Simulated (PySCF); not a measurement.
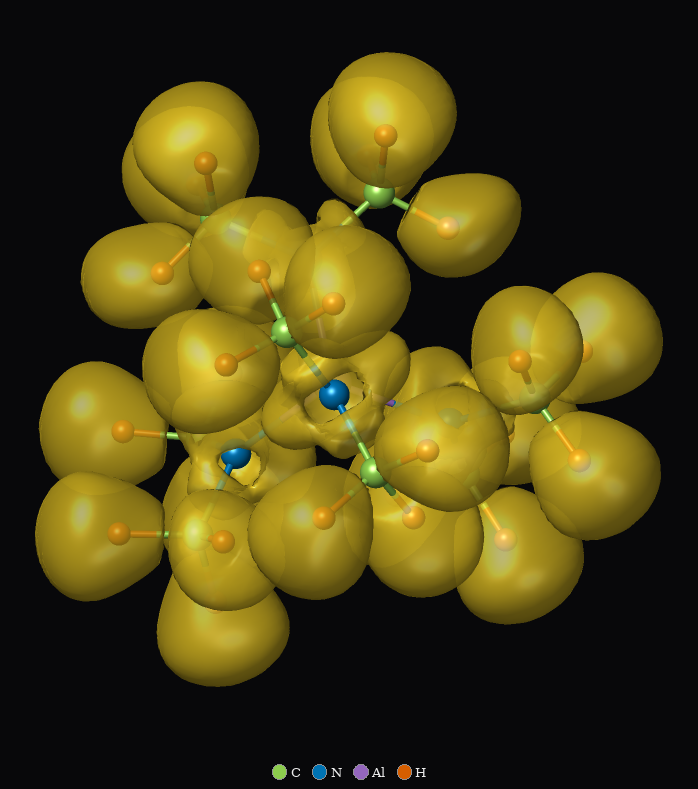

C₈H₂₄AlN₄ (charge −1). Isosurface of the ELF at 0.75 (yellow), seen at an oblique angle. Core shells and regions of very low density are left out.

Geometry: PBE0-D3(BJ)/def2-SVP.

Method: PBE0/pcSseg-1, SCF density, gas phase, non-relativistic in PySCF 2.14.0.

```xyz
37

C    -1.7518   -2.3818   -0.0955
N    -1.3064   -1.2573    0.6554
C    -1.9352   -1.1544    1.9280
Al   -0.1528    0.0405   -0.0242
N     1.1500   -0.9125   -0.9582
C     1.7186   -2.1318   -0.4928
C     1.7708   -0.4276   -2.1438
N    -1.0426    1.2567   -1.1235
C    -2.2548    0.9480   -1.8028
C    -0.4984    2.5164   -1.5019
N     0.5859    1.0761    1.3396
C    -0.0954    2.1598    1.9620
C     1.8248    0.7637    1.9671
H    -1.5858   -3.3542    0.4324
H    -1.2099   -2.4404   -1.0544
H    -2.8458   -2.3615   -0.3352
H    -1.5177   -0.3055    2.4939
H    -3.0436   -1.0043    1.8760
H    -1.7919   -2.0672    2.5585
H     2.8024   -2.0507   -0.2218
H     1.1844   -2.4845    0.4055
H     1.6664   -2.9553   -1.2482
H     2.8547   -0.1772   -2.0175
H     1.2650    0.4858   -2.4973
H     1.7355   -1.1635   -2.9855
H    -3.0436    1.7274   -1.6580
H    -2.1415    0.8468   -2.9123
H    -2.6721   -0.0021   -1.4307
H    -1.2029    3.3672   -1.3255
H    -0.2217    2.5846   -2.5854
H     0.4146    2.7284   -0.9201
H    -0.3747    1.9661    3.0295
H     0.5082    3.1014    1.9837
H    -1.0280    2.3865    1.4185
H     2.3402   -0.0419    1.4185
H     2.5271    1.6335    2.0011
H     1.7223    0.4264    3.0299
```

Question: Identify the bonds, lone pairs and shells in this picture.

Answer: The ELF exceeds this value in 24 regions around hydrogen nuclei and four regions on N in which the atom's valence shell and bonds are merged.

Values along some short contacts:
C–N (1.42 Å): the ELF peaks at about 0.90 between the atoms, as expected for localised, covalent bonding. Al–N (1.86 Å): the ELF peaks at about 0.90 in the valence shell of N, 0.7 Å from its nucleus, and is about 0.70 at the midpoint.

The PBE0/pcSseg-1 NMR shielding run behind this (37 atoms in its input) took 66 s (wall time) on 2 threads of AMD EPYC 9R45, with a peak memory of 2.6 GiB. The host was shared, so the time is rough.
